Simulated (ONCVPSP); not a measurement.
# Pseudopotential generation for carbon: ONCV, PBE

Task: generate the file, and judge it by its errors in other configurations, its logarithmic derivatives, its ghosts and its cutoff.

The numbers are computed with ONCVPSP 4.0.1.1 (patched build) (PBE, scalar-relativistic, spin-unpolarised reference atom).

**1. The design**

Typed settings, in words:

```
element                 : carbon (C, Z = 6)
type                    : optimised norm-conserving Vanderbilt (ONCV)
frozen core             : [He]
valence charge          : 4
reference configuration : 2s2 2p2
partial waves           : 2s: rc 0.90 bohr, ncon 4, nbas 8, qcut 8.1 1/bohr, 2 projectors, debl 0.7 Ha; 2p: rc 2.00 bohr, ncon 4, nbas 7, qcut 7.6 1/bohr, 2 projectors, debl 1 Ha; d scattering state at 0.43 Ha: rc 1.60 bohr, ncon 4, nbas 9, qcut 5.4 1/bohr, 2 projectors, debl 2.5 Ha
local potential         : polynomial inside 0.80 bohr (lpopt 5, dvloc0 4 Ha)
core correction         : Teter function, fcfact 5.25, rcfact 1.3
```

**2. Generating the potential**

The input, C.dat:

```
# ATOM AND REFERENCE CONFIGURATION
# atsym  z   nc   nv     iexc    psfile
  C 6.00    1    2        4      upf
#
#   n    l    f
    1    0    2.00
    2    0    2.00
    2    1    2.00
#
# PSEUDOPOTENTIAL AND OPTIMIZATION
# lmax
    2
#
#   l,   rc,      ep,       ncon, nbas, qcut
    0    0.90    0.00    4    8    8.10
    1    2.00    0.00    4    7    7.60
    2    1.60    0.43    4    9    5.40
#
# LOCAL POTENTIAL
# lloc, lpopt,  rc(5),   dvloc0
    4    5    0.80    4.00
#
# VANDERBILT-KLEINMAN-BYLANDER PROJECTORs
# l, nproj, debl
    0    2    0.70
    1    2    1.00
    2    2    2.50
#
# MODEL CORE CHARGE
# icmod, fcfact, rcfact
    3    5.25    1.30
#
# LOG DERIVATIVE ANALYSIS
# epsh1, epsh2, depsh
   -2.00    5.00    0.02
#
# OUTPUT GRID
# rlmax, drl
    6.00    0.01
#
# TEST CONFIGURATIONS
# ncnf
    4
# nvcnf
#   n    l    f
    2
    2    0    2.00
    2    1    1.00
#
    2
    2    0    2.00
    2    1    0.00
#
    2
    2    0    1.00
    2    1    0.00
#
    2
    2    0    0.00
    2    1    4.00
#
```

Command:

```
oncvpsp.x < C.dat > C.out
```

The output, C.out (without the consistency checks and plot data):

```text
ONCVPSP  (Optimized Norm-Conservinng Vanderbilt PSeudopotential)
scalar-relativistic version 4.0.1.1, modified

#   n    l    f        energy (Ha)
    1    0    2.00    -1.0046540E+01
    2    0    2.00    -5.0533470E-01
    2    1    2.00    -1.9423794E-01

Reference configufation results
  iterations    25
  all-electron total energy (Ha)   -3.77648101D+01

Begin loop to  construct optimized pseudo wave functions
and semi-local pseudopoentials for all angular momenta

   Wellstate for l =  0  n =  3
     eigenvalue =   0.1947
     asymptotic potential =   0.6947
     half-point radius =  6.3247

Calculating optimized projector #   1

 for l=   0

    Fraction of norm inside rc  0.146074
    Optimizing pswf for qcut=   8.09 a_B^-1,  ecut=  32.76 Ha
    Residual kinetic energy error=  1.37D-04 Ha

    Energy error per electron        Cutoff
         Ha          eV             Ha
         0.01000     0.27211       12.84
         0.00100     0.02721       19.90
         0.00010     0.00272       66.49
         0.00001     0.00027      210.27

Calculating optimized projector #   2

 for l=   0

    Fraction of norm inside rc  0.032188
    Optimizing pswf for qcut=   8.09 a_B^-1,  ecut=  32.76 Ha
    Residual kinetic energy error=  1.60D-04 Ha

    Energy error per electron        Cutoff
         Ha          eV             Ha
         0.01000     0.27211        9.63
         0.00100     0.02721       20.91
         0.00010     0.00272       38.77
         0.00001     0.00027      263.94

   Wellstate for l =  1  n =  3
     eigenvalue =   0.8058
     asymptotic potential =   1.3058
     half-point radius =  3.2667

Calculating optimized projector #   1

 for l=   1

    Fraction of norm inside rc  0.664436
    Optimizing pswf for qcut=   7.60 a_B^-1,  ecut=  28.85 Ha
    Residual kinetic energy error=  3.01D-08 Ha

    Energy error per electron        Cutoff
         Ha          eV             Ha
         0.01000     0.27211       11.64
         0.00100     0.02721       16.24
         0.00010     0.00272       20.00
         0.00001     0.00027       23.07

Calculating optimized projector #   2

 for l=   1

    Fraction of norm inside rc  0.250551
    Optimizing pswf for qcut=   7.60 a_B^-1,  ecut=  28.85 Ha
    Residual kinetic energy error=  6.42D-07 Ha

    Energy error per electron        Cutoff
         Ha          eV             Ha
         0.01000     0.27211       13.51
         0.00100     0.02721       18.32
         0.00010     0.00272       22.45
         0.00001     0.00027       25.61

   Wellstate for l =  2  n =  3
     eigenvalue =   0.4300
     asymptotic potential =   0.9300
     half-point radius =  4.9478

   Wellstate for l =  2  n =  5
     eigenvalue =   2.9300
     asymptotic potential =   3.4300
     half-point radius =  3.8263

Calculating optimized projector #   1

 for l=   2

    Fraction of norm inside rc  0.036229
    Optimizing pswf for qcut=   5.39 a_B^-1,  ecut=  14.53 Ha
    Residual kinetic energy error=  1.97D-05 Ha

    Energy error per electron        Cutoff
         Ha          eV             Ha
         0.01000     0.27211        2.70
         0.00100     0.02721        6.68
         0.00010     0.00272       11.25
         0.00001     0.00027       17.11

Calculating optimized projector #   2

 for l=   2

    Fraction of norm inside rc  0.151136
    Optimizing pswf for qcut=   5.39 a_B^-1,  ecut=  14.53 Ha
    Residual kinetic energy error=  1.57D-03 Ha

    Energy error per electron        Cutoff
         Ha          eV             Ha
         0.01000     0.27211       10.17
         0.00100     0.02721       15.40
         0.00010     0.00272       28.96
         0.00001     0.00027       78.70

Construct Vanderbilt / Kleinmman-Bylander projectors

B matrix Hermiticity error, ll=   0
   1   2    1.4243E-05

  Orthonormal projector coefficients -3.5575E+01  2.9664E+00

B matrix Hermiticity error, ll=   1
   1   2    3.4558E-05

  Orthonormal projector coefficients -2.3179E+00 -4.0272E-01

B matrix Hermiticity error, ll=   2
   1   2   -2.4346E-05

  Orthonormal projector coefficients -2.6504E+00 -7.1678E-01

Model core correction analysis
  based on d2Exc/dn_idn_j

d2excae - all-electron derivatives

   -5.038905D-02   -4.242127D-02
   -4.242534D-02   -3.933224D-02

d2excps - pseudofunction derivatives with no core correction

   -4.978808D-02   -4.469458D-02
   -4.469684D-02   -4.185058D-02

rms 2nd derivative error    2.063426E-03

rmatch, rhocmatch    0.5715    2.4578

Teter function model core charge with specified parameters

d2excps - pseudofunction derivatives with core correction

   -5.005025D-02   -4.471935D-02
   -4.472242D-02   -4.175628D-02

rms 2nd derivative error    2.033996E-03

Pseudoatom total energy   -5.359770

Diagnostic tests using Vanderbilt-Kleinman-Bylander pseudopotentials
  1 or more projectors used as specified by nproj input data

   l    rcore       rmatch      e in        delta e   norm test  slope test

   0   0.9004558   0.9277956  -0.5053347   0.0000000   1.0000295   1.0000193
   0   0.9004558   0.9277956   0.1946653   0.0000211   1.0001302   1.0001302

   1   2.0072055   2.0681486  -0.1942379  -0.0000009   1.0000171   1.0000231
   1   2.0072055   2.0681486   0.8057621   0.0000027   1.0000605   1.0000605

   2   1.6086685   1.6575111   0.4300000   0.0000086   1.0000326   1.0000326
   2   1.6086685   1.6575111   2.9300000   0.0000106   1.0001457   1.0001457

 Testing for bound ghosts
   n   l    E NL Schr. Eq   E Basis Diag.   E Cutoff

       0                       -6.531504    320.24  WARNING - GHOST(-)
   1   0       -0.505335       -0.365296    320.24

   2   1       -0.194239       -0.191674     55.06

 Testing for highly-localized positive-energy ghosts
       l    <radius>/rc     E Basis Diag.   E Cutoff

Test configuration 0

   n   l     f        eae           eps        diff
   1   0  2.0000  -10.04653975
   2   0  2.0000   -0.50533470   -0.50533466    4.25D-08
   2   1  2.0000   -0.19423794   -0.19423880   -8.67D-07

    Total energies and differences
      AE_ref= -3.77648101D+01  AE_tst= -3.77648101D+01  dif=  0.00D+00
      PS_ref= -5.35976994D+00  PS_tst= -5.35976994D+00  dif= -2.66D-15
      PSP excitation error=  2.66D-15

Test configuration 1

   n   l     f        eae           eps        diff
   1   0  2.0000  -10.59828850
   2   0  2.0000   -0.94660504   -0.94558407    1.02D-03
   2   1  1.0000   -0.62491307   -0.62226758    2.65D-03

    Total energies and differences
      AE_ref= -3.77648101D+01  AE_tst= -3.73656641D+01  dif=  3.99D-01
      PS_ref= -5.35976994D+00  PS_tst= -4.96149765D+00  dif=  3.98D-01
      PSP excitation error=  8.74D-04

Test configuration 2

   n   l     f        eae           eps        diff
   1   0  2.0000  -11.33875003
   2   0  2.0000   -1.48389780   -1.47598199    7.92D-03

    Total energies and differences
      AE_ref= -3.77648101D+01  AE_tst= -3.64779494D+01  dif=  1.29D+00
      PS_ref= -5.35976994D+00  PS_tst= -4.08132391D+00  dif=  1.28D+00
      PSP excitation error=  8.41D-03

Test configuration 3

   n   l     f        eae           eps        diff
   1   0  2.0000  -12.19649715
   2   0  1.0000   -2.06185373   -2.04511990    1.67D-02

    Total energies and differences
      AE_ref= -3.77648101D+01  AE_tst= -3.47068548D+01  dif=  3.06D+00
      PS_ref= -5.35976994D+00  PS_tst= -2.32190449D+00  dif=  3.04D+00
      PSP excitation error=  2.01D-02

Test configuration 4

   n   l     f        eae           eps        diff
   1   0  2.0000  -10.11432822
   2   1  4.0000   -0.22387395   -0.22470657   -8.33D-04

    Total energies and differences
      AE_ref= -3.77648101D+01  AE_tst= -3.71409851D+01  dif=  6.24D-01
      PS_ref= -5.35976994D+00  PS_tst= -4.73597883D+00  dif=  6.24D-01
      PSP excitation error=  3.39D-05
```

Wall time 2.1 s (1 thread of AMD EPYC 9R45, shared host).

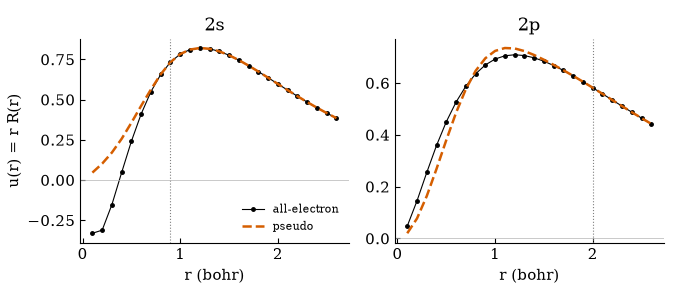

All-electron and pseudo partial waves (2s, 2p), with the matching radii dotted. The curves join 26 sampled radii.

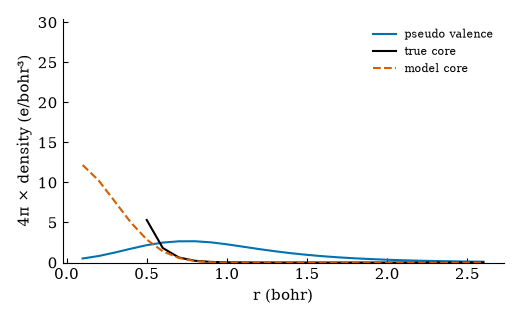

Valence density, true core and model core. The true core is left out near the nucleus, where the program caps it.

**3. The configuration tests of the same run**

The tests as a table, with energies relative to 2s2 2p2.

```tsv
valence configuration	charge	ΔE all-electron (eV)	error AE − PS (meV)
2s2 2p1	+1	10.861	+24
2s2 2p0	+2	35.017	+229
2s1 2p0	+3	83.211	+547
2s0 2p4	0	16.975	+0.9
```

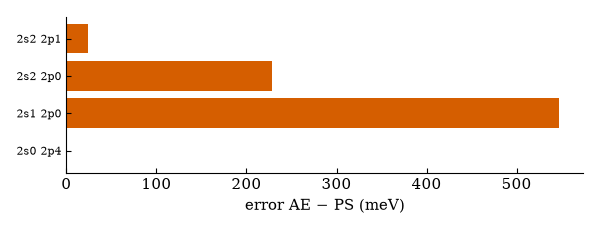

Error of the potential in each test configuration.

**4. Scattering by logarithmic derivatives**

Taken from the files of the generation run. The phase is arctan(r·R′/R) of the radial function R, unwrapped, with energies in Ha. A pole is an energy at which the radial function vanishes at the test radius. The pseudo phase is shifted by a multiple of π to meet the all-electron one at the reference energy. Levels narrower than the energy grid can be missing from the poles. The last column is the largest difference on the grid between −0.5 and +0.5 Ha.

| channel | radius (bohr) | reference (Ha) | poles AE | poles PS | window around the reference with phases within 0.05 rad (Ha) | largest difference near zero (rad) |
| --- | --- | --- | --- | --- | --- | --- |
| s | 0.91 | -0.51 | none | none | the whole range | 0.000 |
| p | 2.03 | -0.19 | 0.30, 4.15 | 0.30, 4.20 | the whole range | 0.000 |
| d | 1.63 | 0.43 | 4.17 | 4.17 | the whole range | 0.000 |

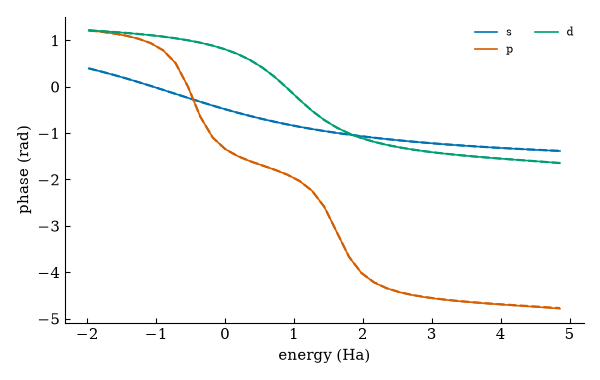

Phases by channel: all-electron solid, pseudo dashed.

**5. Convergence and ghost test**

Read off the output, the cutoffs (Ha) at which the residual kinetic energy of the hardest occupied pseudo-wave falls to 1 and 0.1 mHa per electron: 20 Ha and 66 Ha.

The program's own ghost test: GHOST(-) flagged for s at -177.7 eV; no localised positive-energy state flagged.

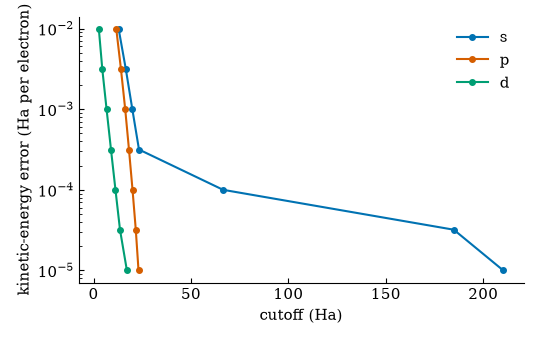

Convergence profile of the first projector's wave in each channel.

**6. Results**

| quantity | value |
| --- | --- |
| cutoffs for 1 and 0.1 mHa per electron, occupied waves | 20 Ha and 66 Ha |
| bound ghosts | s at -177.73 eV |
| GHOST(+) flags | none at low energy |
| largest test error (AE − PS) | +547 meV, for 2s1 2p0 |
| largest phase difference near zero energy, channels read | 0.000 rad |
| rms error of d²Exc/dn², without and with the model core | 2.06 and 2.03 mHa |

In words: It has a bound ghost (s), a state that the atom doesn't have, and that rules the file out. By total energies transferability is poor: the largest error is 547 meV on 83.2 eV, for 2s1 2p0. That test lies far up in energy; among those under 40 eV, nearer to bonding, the largest error is 229 meV. By its cutoff, 20 Ha for the looser tolerance, it is of middling hardness. The tighter tolerance needs 66 Ha, and converged work needs a cutoff nearer that. At the looser tolerance the 2s wave is the slowest; 2p needs 16 Ha. Near zero energy the phases of the channels with partial waves agree within 0.001 rad. These are tests on the free atom; a crystal test is still owed.
